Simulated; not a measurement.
**SiH4···NH3: density, localisation and related maps**

The calculation's input:

```
crystal:
  periodic: [false, false, false]
  atoms:
    - { symbol: Si, position_ang: [0.0, 0.0, 0.0] }
    - { symbol: H, position_ang: [0.0, 0.0, 1.81] }
    - { symbol: H, position_ang: [1.3768, 0.0, -0.4862] }
    - { symbol: H, position_ang: [-0.6877, 1.1914, -0.4862] }
    - { symbol: H, position_ang: [-0.6877, -1.1914, -0.4862] }
    - { symbol: "N", position_ang: [-2.0118, 0.0, 0.6685] }
    - { symbol: H, position_ang: [-2.7319, -0.6071, 0.1822] }
    - { symbol: H, position_ang: [-2.2977, 0.6071, 1.489] }
    - { symbol: H, position_ang: [-0.9927, 0.0, 1.7642] }
basis:
  gaussian: { orbitals: "6-31G*" }
hamiltonian:
  xc: b3lyp
  dispersion: d4
relax:
  f_tol: 0.15
  max_steps: 25
  restrain:
    - { distance: [0, 5], at: 3.02, k: 30.0 }
    - { distance: [8, 1], at: 1.86, k: 30.0 }
    - { distance: [0, 1], at: 1.46, k: 30.0 }
    - { distance: [8, 5], at: 1.06, k: 30.0 }
output:
  orbitals: {}
```

Command:

```sh
dft run input.yaml --threads 1 --pin off --max-ram 2048MiB --backend cpu --events-out ev --progress --plain --runs-dir out
```

The fields are those of the run's last geometry, not of the input's.

Not at a stationary point (largest force 1.0 eV/Å).

Method: RKS B3LYP-D4/6-31G*.

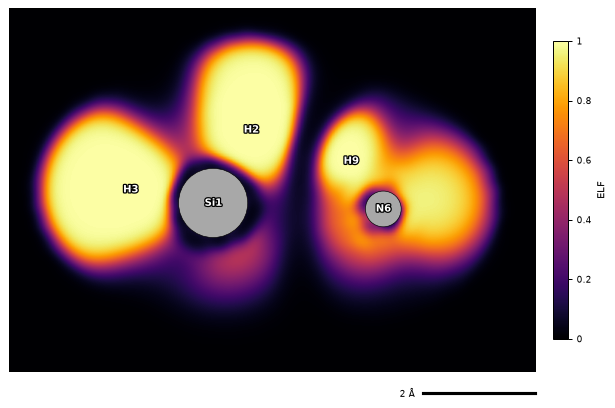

Figure 1. Electron localisation function on the plane of atoms H2, Si1 and H3. Grey discs cover the atomic cores.

Q: Describe what can be read from this map.

A: The plane passes through Si, H and N nuclei. Si1···H9 (2.57 Å): the ELF dips to about 0.05 between them. N–H (1.03 Å): the ELF climbs to about 1 towards the hydrogen, as it does in any bond to H (a covalent bond by its length). Si–H (1.47 Å): the ELF climbs to about 1 towards the hydrogen. The ELF also peaks beside N6, away from the bonds: lone-pair regions.

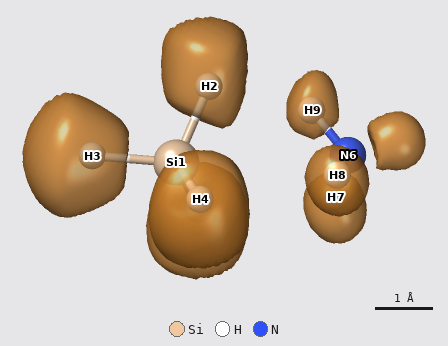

Figure 2. Isosurface of the electron localisation function at 0.9 (orange), seen from one side. Only the valence region is drawn (cores and ρ < 0.01 e/Å³ removed).

Q: Describe the localisation domains.

A: The ELF exceeds this value in seven regions around hydrogen nuclei and one lobe on N, pointing away from the bonds (lone pairs). Profiles from the grid: N–H (1.02 Å): the ELF climbs to about 1 towards the hydrogen: an ordinary covalent bond to hydrogen.

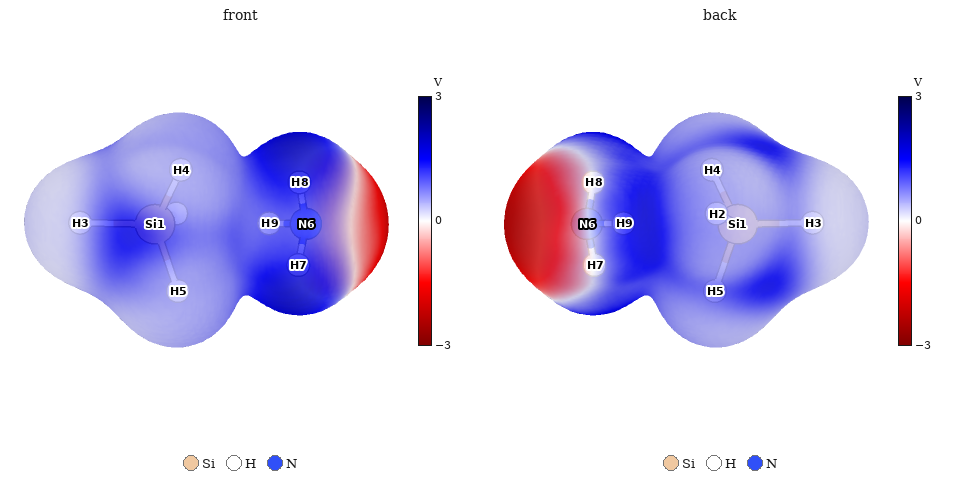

Figure 3. The electrostatic potential painted on the density surface at 0.004 e/bohr³, seen from the front and from behind; red is negative and blue positive.

Q: Describe the electrostatic potential map.

A: The most negative region (about −2.4 V, or −55 kcal/mol for a unit charge) lies over N6, the most positive (about +2.0 V, or +46 kcal/mol for a unit charge) over H7 and H8. N6 is a likely acceptor of a hydrogen bond.

Run time: the B3LYP-D4/6-31G* relaxation behind this (9 atoms in its input) took 6.6 s on one thread of AMD EPYC 9R45 (Zen 5), with a peak memory of 0.12 GiB. The host was shared, so the time is rough. The program was a development build.
